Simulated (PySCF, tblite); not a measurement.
# C3H8Se: bond homolysis, part 3 of 4

tblite 0.8.0 and PySCF 2.14.0. Atoms count from 0. The steps go on from the part before.

### 18 Relaxing the molecule with GFN2-xTB

This step treats C₃H₇Se radical, labelled `C[C](C)[SeH]` (the label fixes atoms and charge, not where charge and spin sit).

What the job is given:

```
{"job": {"kind": "relax", "xc": "GFN2-xTB", "basis": "xTB"}, "charge": 0, "multiplicity": 2}
C      0.061700     1.415600     0.302300
C      0.305700     0.030100    -0.240600
C     -0.893800    -0.876300    -0.165500
Se     1.801500    -0.710300     0.827200
H     -0.287700     1.389700     1.369900
H      0.926300     2.061000     0.235700
H     -0.754900     1.901500    -0.293300
H     -1.262100    -0.972900     0.869700
H     -0.695000    -1.880300    -0.566900
H     -1.732700    -0.432200    -0.767800
H      1.847700    -2.007800     0.115300
```

Log:

```text
step      E/eV     max force
  0    -355.95136    2.006
  1    -356.06360    1.408
  2    -356.12257    0.619
  3    -356.14058    0.350
  4    -356.15417    0.367
  5    -356.17132    0.434
  6    -356.19656    0.453
  7    -356.21631    0.419
  8    -356.23094    0.358
  9    -356.24113    0.276
 10    -356.24537    0.174
 11    -356.24798    0.113
 12    -356.24967    0.102
 13    -356.25075    0.089
 14    -356.25171    0.095
 15    -356.25263    0.100
 16    -356.25349    0.077
 17    -356.25421    0.074
 18    -356.25484    0.072
 19    -356.25552    0.063
 20    -356.25624    0.071
 21    -356.25678    0.052
 22    -356.25713    0.052
 23    -356.25743    0.043
 24    -356.25770    0.045
 25    -356.25790    0.038
 26    -356.25802    0.030
 27    -356.25811    0.030
 28    -356.25822    0.029
 29    -356.25836    0.030
 30    -356.25849    0.030
 31    -356.25859    0.030
 32    -356.25870    0.032
 33    -356.25885    0.041
 34    -356.25905    0.049
 35    -356.25925    0.042
 36    -356.25944    0.042
 37    -356.25969    0.054
 38    -356.26010    0.076
 39    -356.26070    0.091
 40    -356.26137    0.076
 41    -356.26184    0.036
 42    -356.26202    0.019
 43    -356.26206    0.012
 44    -356.26208    0.010
 45    -356.26209    0.008
```

The steps of the relaxation: (not every step is listed)

```tsv
step	energy from step 0 (eV)	largest force (eV/Å)
0	0.0000	2.0062
1	-0.1122	1.4081
2	-0.1712	0.6187
3	-0.1892	0.3496
4	-0.2028	0.3669
5	-0.2200	0.4345
6	-0.2452	0.4532
7	-0.2649	0.4195
8	-0.2796	0.3579
11	-0.2966	0.1131
14	-0.3003	0.0949
17	-0.3028	0.0744
20	-0.3049	0.0714
23	-0.3061	0.0429
26	-0.3067	0.0300
29	-0.3070	0.0301
32	-0.3073	0.0318
35	-0.3079	0.0422
38	-0.3087	0.0764
40	-0.3100	0.0757
41	-0.3105	0.0363
42	-0.3107	0.0193
43	-0.3107	0.0122
44	-0.3107	0.0100
45	-0.3107	0.0082
```

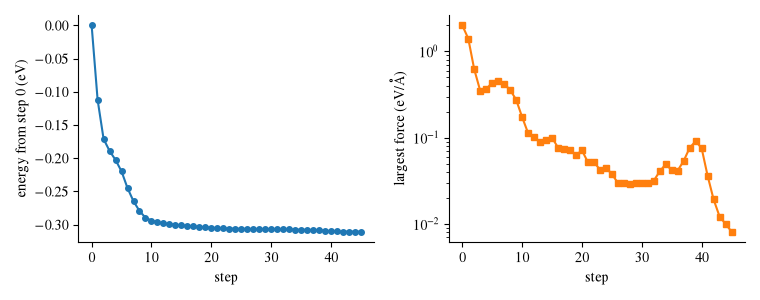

Energy and force, step by step.

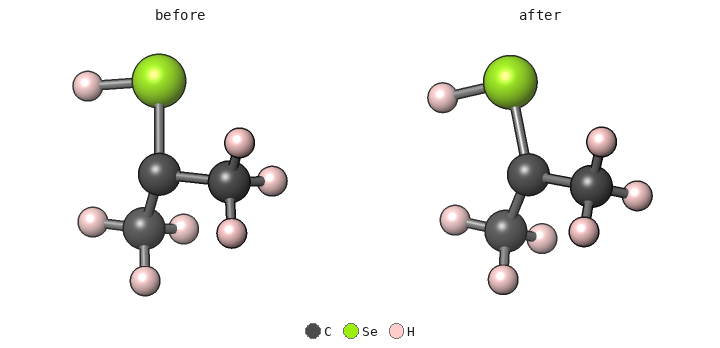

The geometry before (left) and after (right).

Distances of close pairs at the start and the end, largest changes first:

```tsv
bond	before (Å)	after (Å)	change (Å)
C1–Se3	1.981	1.890	-0.092
C2–H9	1.124	1.090	-0.034
C0–H6	1.121	1.091	-0.031
C0–H4	1.124	1.095	-0.028
Se3–H10	1.481	1.457	-0.023
C0–C1	1.508	1.490	-0.018
C1–C2	1.505	1.490	-0.015
C2–H8	1.099	1.090	-0.009
```

The final coordinates are the input of the step that follows.

### 19 Harmonic vibrations with GFN2-xTB

What the job is given:

```
{"job": {"kind": "ir", "xc": "GFN2-xTB", "basis": "xTB"}, "charge": 0, "multiplicity": 2}
C      0.032504     1.441700     0.333313
C      0.278587     0.005792     0.019795
C     -0.900239    -0.899162    -0.093223
Se     1.911974    -0.714808     0.638949
H     -0.477372     1.573157     1.293922
H      0.969621     1.997040     0.365891
H     -0.606958     1.881006    -0.433290
H     -1.391351    -1.055856     0.873296
H     -0.611020    -1.875177    -0.483321
H     -1.635906    -0.456014    -0.763882
H      1.746817    -1.979669    -0.065513
```

Log:

```text
mode    cm-1     km/mol
  1     139.9      0.11
  2     154.2      1.31
  3     240.4     13.82
  4     275.5      1.32
  5     278.8      4.66
  6     304.2      0.32
  7     535.9      0.96
  8     738.2     20.90
  9     934.8      8.34
 10     959.6      1.36
 11     972.2      0.63
 12    1038.7      2.84
 13    1164.0    101.72
 14    1241.0     11.02
 15    1389.7     12.75
 16    1401.1      1.34
 17    1458.0      1.85
 18    1466.4      7.16
 19    1470.6      2.52
 20    1480.0      4.26
 21    1954.4    425.55
 22    2905.8      1.65
 23    2909.0     49.88
 24    2989.2     18.60
 25    2998.5     26.09
 26    3005.1     21.57
 27    3008.0     37.78
ZPE 223.780  H(298)-E 243.261  G(298)-E 142.183 kJ/mol  S 339.02 J/(mol K)
```

Which atoms move in the most intense modes:

```tsv
cm⁻¹	km/mol	atoms
738	20.9	H10 93 %
1164	101.7	C1 37 %, C0 11 %, C2 10 %
1954	425.6	H10 99 %
2909	49.9	H4 46 %, H7 45 %
2989	18.6	H6 89 %
2998	26.1	H8 90 %
3005	21.6	H9 72 %, H5 18 %
3008	37.8	H5 75 %, H9 17 %
```

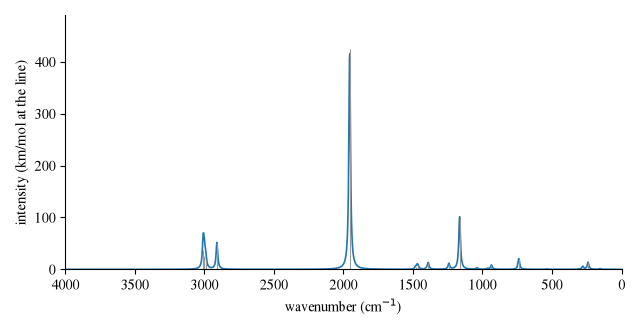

The infrared spectrum from these modes, unscaled. Lines are broadened to a width of 14 cm⁻¹ (Lorentzian).

### 20 Geometry optimisation at PBE0-D3(BJ)/def2-SVP

This step treats C₃H₇Se radical, labelled `C[C](C)[SeH]` (the label fixes atoms and charge, not where charge and spin sit).

The job, as its differences from that of step 19:

```diff
@@ -1,2 +1,2 @@
-{"job": {"kind": "ir", "xc": "GFN2-xTB", "basis": "xTB"}, "charge": 0, "multiplicity": 2}
+{"job": {"xc": "PBE0", "basis": "def2-SVP", "d3": "d3bj", "grid": 1, "kind": "geom"}, "charge": 0, "multiplicity": 2}
 C      0.032504     1.441700     0.333313
```

Log:

```text
step   0  E = -2519.22996692  max force = 0.010352
step   1  E = -2519.23128912  max force = 0.003903
step   2  E = -2519.23141129  max force = 0.001111
step   3  E = -2519.23146508  max force = 0.000665
step   4  E = -2519.23148755  max force = 0.000202
step   5  E = -2519.23149009  max force = 0.000046
optimisation converged
```

It took 40 s on 1 thread of Arm Neoverse V1, shared host.

The steps of the relaxation:

```tsv
step	energy from step 0 (eV)	largest force component (eV/Å)
0	0.0000	0.5323
1	-0.0360	0.2007
2	-0.0393	0.0571
3	-0.0408	0.0342
4	-0.0414	0.0104
5	-0.0414	0.0024
```

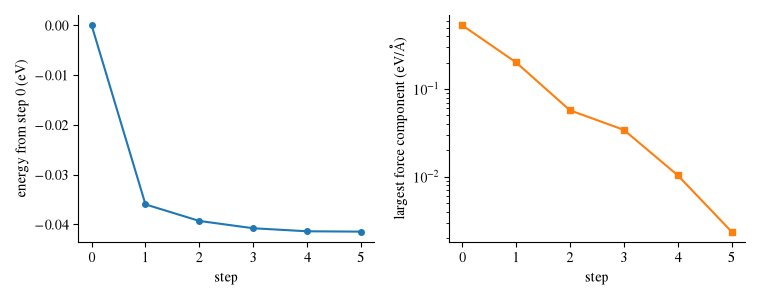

Energy and largest force along the relaxation.

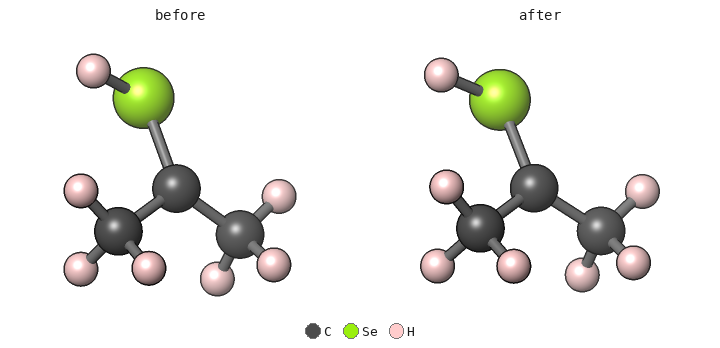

The geometry before (left) and after (right).

Distances of close pairs at the start and the end, largest changes first:

```tsv
bond	before (Å)	after (Å)	change (Å)
Se3–H10	1.457	1.472	+0.015
C0–H4	1.095	1.109	+0.014
C2–H7	1.095	1.109	+0.014
C2–H9	1.090	1.103	+0.013
C0–H6	1.091	1.103	+0.012
C2–H8	1.090	1.102	+0.011
C0–H5	1.090	1.101	+0.011
C1–Se3	1.890	1.886	-0.004
```

The end geometry stands in the next job.

```tsv
at the end point	value
point group (found at 0.08 Å tolerance)	C1
rotational constants (GHz, main isotopes)	8.056, 2.917, 2.210
dipole moment (D)	1.10
⟨S²⟩	0.756
```

### 21 Single point (C₃H₇Se radical, C[C](C)[SeH]): M06-2X/def2-TZVP

Geometry: PBE0-D3(BJ)/def2-SVP.

What the job is given:

```
{"job": {"kind": "sp", "xc": "M06-2X", "basis": "def2-TZVP", "grid": 3}, "charge": 0, "multiplicity": 2}
C      0.065772     1.451325     0.327130
C      0.266780    -0.004572     0.087287
C     -0.898763    -0.893981    -0.163815
Se     1.876199    -0.720458     0.761452
H     -0.400042     1.659338     1.312284
H      1.010903     2.014930     0.288036
H     -0.609210     1.873700    -0.436390
H     -1.436010    -1.158501     0.769995
H     -0.607757    -1.841306    -0.644881
H     -1.626770    -0.391547    -0.822386
H      1.681363    -2.070423     0.208534
```

Log:

```text
coarse grid: 40176 points
cycle   1  E = -2520.0042760466  dE = -5.421e-01  |g| = 2.084e-01  |ddm| = 1.765e+00
cycle   2  E = -2520.0208121524  dE = -1.654e-02  |g| = 1.327e-01  |ddm| = 2.901e-01
cycle   3  E = -2520.0281388638  dE = -7.327e-03  |g| = 3.183e-02  |ddm| = 1.163e-01
cycle   4  E = -2520.0288559312  dE = -7.171e-04  |g| = 1.720e-02  |ddm| = 4.187e-02
cycle   5  E = -2520.0290758879  dE = -2.200e-04  |g| = 6.275e-03  |ddm| = 2.348e-02
cycle   6  E = -2520.0291327855  dE = -5.690e-05  |g| = 3.116e-03  |ddm| = 1.103e-02
cycle   7  E = -2520.0291500394  dE = -1.725e-05  |g| = 8.109e-04  |ddm| = 8.874e-03
cycle   8  E = -2520.0291514361  dE = -1.397e-06  |g| = 3.412e-04  |ddm| = 2.523e-03
final grid: 131440 points
cycle   9  E = -2520.0290386398  dE = -5.951e-06  |g| = 8.499e-04  |ddm| = 9.160e-03
cycle  10  E = -2520.0290387521  dE = -1.123e-07  |g| = 7.828e-04  |ddm| = 1.575e-03
cycle  11  E = -2520.0290390632  dE = -3.111e-07  |g| = 1.303e-04  |ddm| = 6.566e-04
cycle  12  E = -2520.0290390753  dE = -1.208e-08  |g| = 7.874e-05  |ddm| = 1.826e-04
cycle  13  E = -2520.0290390803  dE = -5.008e-09  |g| = 1.869e-05  |ddm| = 1.190e-04
converged SCF energy = -2520.0290390803
```

It took 33 s on 1 thread of Arm Neoverse V1, shared host; peak memory 0.72 GiB.

### 22 Geometry optimisation with GFN2-xTB

This step treats C3H7Se radical, labelled `CC(C)[Se]` (the label fixes atoms and charge, not where charge and spin sit).

What the job is given:

```
{"job": {"kind": "relax", "xc": "GFN2-xTB", "basis": "xTB"}, "charge": 0, "multiplicity": 2}
C      0.061700     1.415600     0.302300
C      0.305700     0.030100    -0.240600
C     -0.893800    -0.876300    -0.165500
Se     1.801500    -0.710300     0.827200
H     -0.287700     1.389700     1.369900
H      0.926300     2.061000     0.235700
H     -0.754900     1.901500    -0.293300
H      0.702900     0.097600    -1.245300
H     -1.264500    -0.988700     0.863400
H     -0.713400    -1.876100    -0.560400
H     -1.730300    -0.433500    -0.780000
```

Log:

```text
step      E/eV     max force
  0    -357.48613    1.775
  1    -357.55935    0.337
  2    -357.56675    0.238
  3    -357.57033    0.176
  4    -357.57428    0.119
  5    -357.57595    0.106
  6    -357.57705    0.102
  7    -357.57789    0.086
  8    -357.57865    0.089
  9    -357.57919    0.063
 10    -357.57951    0.039
 11    -357.57969    0.034
 12    -357.57984    0.035
 13    -357.58000    0.045
 14    -357.58015    0.031
 15    -357.58023    0.024
 16    -357.58027    0.019
 17    -357.58029    0.014
 18    -357.58031    0.010
 19    -357.58033    0.011
 20    -357.58034    0.011
 21    -357.58036    0.011
 22    -357.58037    0.011
 23    -357.58039    0.010
 24    -357.58040    0.010
 25    -357.58042    0.017
 26    -357.58044    0.017
 27    -357.58046    0.012
 28    -357.58048    0.011
 29    -357.58049    0.016
 30    -357.58052    0.021
 31    -357.58053    0.016
 32    -357.58054    0.007
```

Relaxation path:

```tsv
step	energy from step 0 (eV)	largest force (eV/Å)
0	0.0000	1.7755
1	-0.0732	0.3372
2	-0.0806	0.2380
3	-0.0842	0.1763
4	-0.0881	0.1187
5	-0.0898	0.1064
6	-0.0909	0.1020
7	-0.0918	0.0858
8	-0.0925	0.0891
9	-0.0931	0.0632
10	-0.0934	0.0394
11	-0.0936	0.0340
12	-0.0937	0.0348
13	-0.0939	0.0447
14	-0.0940	0.0315
15	-0.0941	0.0239
16	-0.0941	0.0190
17	-0.0942	0.0136
18	-0.0942	0.0103
19	-0.0942	0.0108
20	-0.0942	0.0114
21	-0.0942	0.0114
22	-0.0942	0.0110
23	-0.0943	0.0103
24	-0.0943	0.0100
25	-0.0943	0.0166
26	-0.0943	0.0170
27	-0.0943	0.0124
28	-0.0944	0.0110
29	-0.0944	0.0156
30	-0.0944	0.0206
31	-0.0944	0.0157
32	-0.0944	0.0072
```

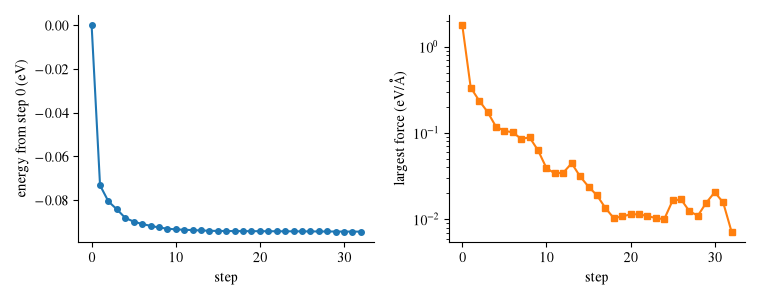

Energy and force, step by step.

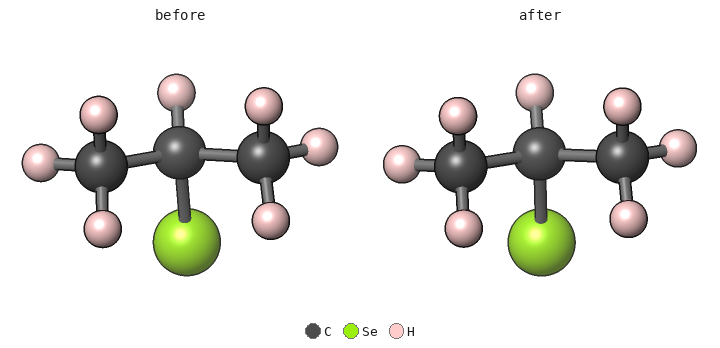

The geometry before (left) and after (right).

Distances of close pairs at the start and the end, largest changes first:

```tsv
bond	before (Å)	after (Å)	change (Å)
C2–H10	1.128	1.089	-0.039
C0–H4	1.124	1.088	-0.035
C0–H6	1.121	1.089	-0.032
C1–C2	1.505	1.518	+0.013
C1–Se3	1.981	1.994	+0.012
C1–H7	1.082	1.094	+0.011
C2–H8	1.099	1.088	-0.011
C0–C1	1.508	1.518	+0.010
```

The final coordinates are the input of the step that follows.

### 23 Harmonic vibrations with GFN2-xTB

What the job is given:

```
{"job": {"kind": "ir", "xc": "GFN2-xTB", "basis": "xTB"}, "charge": 0, "multiplicity": 2}
C      0.027785     1.431632     0.302307
C      0.315195     0.037564    -0.224970
C     -0.905279    -0.862748    -0.163005
Se     1.815537    -0.780564     0.802203
H     -0.308607     1.386076     1.336410
H      0.916240     2.058014     0.254800
H     -0.755383     1.895857    -0.295378
H      0.688823     0.094259    -1.251554
H     -1.260340    -0.954091     0.861860
H     -0.676154    -1.857267    -0.540237
H     -1.704345    -0.438290    -0.769035
```

Log:

```text
mode    cm-1     km/mol
  1     212.4      0.00
  2     231.2      0.03
  3     251.7      0.20
  4     275.5      0.45
  5     394.1      0.12
  6     509.8      5.09
  7     920.2      0.32
  8     941.3      1.79
  9     972.7      0.08
 10    1031.8      3.38
 11    1133.8      4.04
 12    1151.1     39.08
 13    1212.4     40.67
 14    1283.7      2.37
 15    1403.5      8.75
 16    1415.3      2.81
 17    1482.9      1.31
 18    1483.6      1.26
 19    1491.7      6.46
 20    1494.4      4.33
 21    2924.1     22.08
 22    3011.9      0.71
 23    3016.4     70.62
 24    3024.5      3.84
 25    3029.9     45.75
 26    3032.1      5.05
 27    3033.7     21.72
ZPE 241.441  H(298)-E 258.702  G(298)-E 162.050 kJ/mol  S 324.17 J/(mol K)
```

The strongest bands and the atoms that carry them (share of the mass-weighted mode):

```tsv
cm⁻¹	km/mol	atoms
1151	39.1	C1 30 %, C2 10 %, C0 10 %
1212	40.7	H7 53 %, C1 14 %
1404	8.8	H8 14 %, H9 14 %, H4 13 %, H10 13 %
1492	6.5	H6 24 %, H10 23 %, H4 17 %, H8 16 %
2924	22.1	H7 93 %
3016	70.6	H10 51 %, H6 38 %
3030	45.8	H4 35 %, H8 34 %, H5 13 %
3034	21.7	H9 43 %, H5 32 %, H4 10 %
```

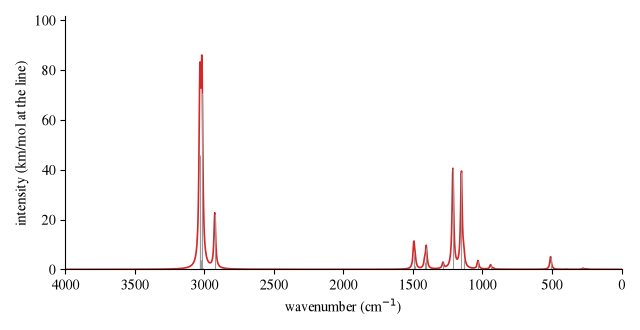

The infrared spectrum from these modes, unscaled. Lines are broadened to a width of 14 cm⁻¹ (Lorentzian).

### 24 Relaxing the molecule at PBE0-D3(BJ)/def2-SVP

This step treats C3H7Se radical, labelled `CC(C)[Se]` (the label fixes atoms and charge, not where charge and spin sit).

The job, as its differences from that of step 23:

```diff
@@ -1,2 +1,2 @@
-{"job": {"kind": "ir", "xc": "GFN2-xTB", "basis": "xTB"}, "charge": 0, "multiplicity": 2}
+{"job": {"xc": "PBE0", "basis": "def2-SVP", "d3": "d3bj", "grid": 1, "kind": "geom"}, "charge": 0, "multiplicity": 2}
 C      0.027785     1.431632     0.302307
```

Log:

```text
step   0  E = -2519.25357073  max force = 0.015944
step   1  E = -2519.25503541  max force = 0.001729
step   2  E = -2519.25506362  max force = 0.000391
step   3  E = -2519.25506443  max force = 0.000145
optimisation converged
```

It took 28 s on 1 thread of Arm Neoverse V1, shared host.

Relaxation path:

```tsv
step	energy from step 0 (eV)	largest force component (eV/Å)
0	0.0000	0.8199
1	-0.0399	0.0889
2	-0.0406	0.0201
3	-0.0406	0.0075
```

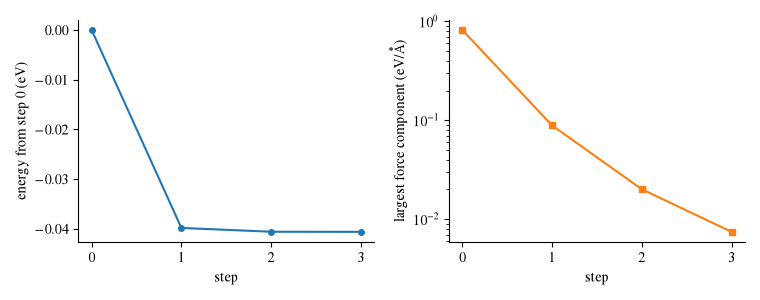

Energy and force, step by step.

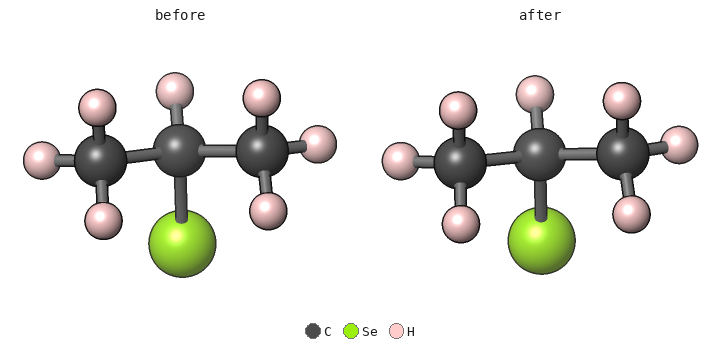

The geometry before (left) and after (right).

Close pairs (by a distance rule), those that changed most:

```tsv
bond	before (Å)	after (Å)	change (Å)
C1–Se3	1.994	1.960	-0.034
C2–H10	1.089	1.103	+0.014
C0–H6	1.089	1.103	+0.014
C0–H4	1.088	1.101	+0.013
C2–H8	1.088	1.101	+0.013
C1–H7	1.094	1.107	+0.013
C2–H9	1.088	1.099	+0.011
C0–H5	1.088	1.099	+0.011
```

The final coordinates are the input of the step that follows.

```tsv
at the end point	value
point group (found at 0.08 Å tolerance)	Cs
rotational constants (GHz, main isotopes)	8.092, 2.827, 2.233
dipole moment (D)	1.62
⟨S²⟩	0.753
```

### 25 Single point (C₃H₇Se radical, CC(C)[Se]): M06-2X/def2-TZVP

Geometry: PBE0-D3(BJ)/def2-SVP.

What the job is given:

```
{"job": {"kind": "sp", "xc": "M06-2X", "basis": "def2-TZVP", "grid": 3}, "charge": 0, "multiplicity": 2}
C      0.035987     1.437896     0.309916
C      0.315240     0.030431    -0.195627
C     -0.910570    -0.870115    -0.159290
Se     1.849723    -0.784008     0.711216
H     -0.283553     1.421871     1.363751
H      0.926234     2.077679     0.236612
H     -0.775733     1.899434    -0.277161
H      0.689353     0.088214    -1.235412
H     -1.276427    -0.996612     0.871745
H     -0.691151    -1.867624    -0.564408
H     -1.728304    -0.424739    -0.750504
```

Log:

```text
coarse grid: 40176 points
cycle   1  E = -2520.0362659203  dE = -6.437e-01  |g| = 2.075e-01  |ddm| = 1.688e+00
cycle   2  E = -2520.0546113386  dE = -1.835e-02  |g| = 1.371e-01  |ddm| = 3.063e-01
cycle   3  E = -2520.0623893967  dE = -7.778e-03  |g| = 3.191e-02  |ddm| = 1.108e-01
cycle   4  E = -2520.0630487691  dE = -6.594e-04  |g| = 1.473e-02  |ddm| = 3.930e-02
cycle   5  E = -2520.0631708552  dE = -1.221e-04  |g| = 4.647e-03  |ddm| = 1.557e-02
cycle   6  E = -2520.0631908636  dE = -2.001e-05  |g| = 1.931e-03  |ddm| = 6.354e-03
cycle   7  E = -2520.0631956662  dE = -4.803e-06  |g| = 4.626e-04  |ddm| = 3.796e-03
final grid: 131440 points
cycle   8  E = -2520.0631565701  dE = -6.041e-06  |g| = 9.697e-04  |ddm| = 8.649e-03
cycle   9  E = -2520.0631567832  dE = -2.131e-07  |g| = 9.469e-04  |ddm| = 1.645e-03
cycle  10  E = -2520.0631572673  dE = -4.841e-07  |g| = 1.864e-04  |ddm| = 7.388e-04
cycle  11  E = -2520.0631573227  dE = -5.539e-08  |g| = 1.108e-04  |ddm| = 3.227e-04
cycle  12  E = -2520.0631573532  dE = -3.053e-08  |g| = 4.581e-05  |ddm| = 3.047e-04
cycle  13  E = -2520.0631573620  dE = -8.782e-09  |g| = 2.040e-05  |ddm| = 2.174e-04
converged SCF energy = -2520.0631573620
```

Wall time 36 s (1 thread of Arm Neoverse V1, shared host); peak memory 0.67 GiB.

[end of part 3 of 4]
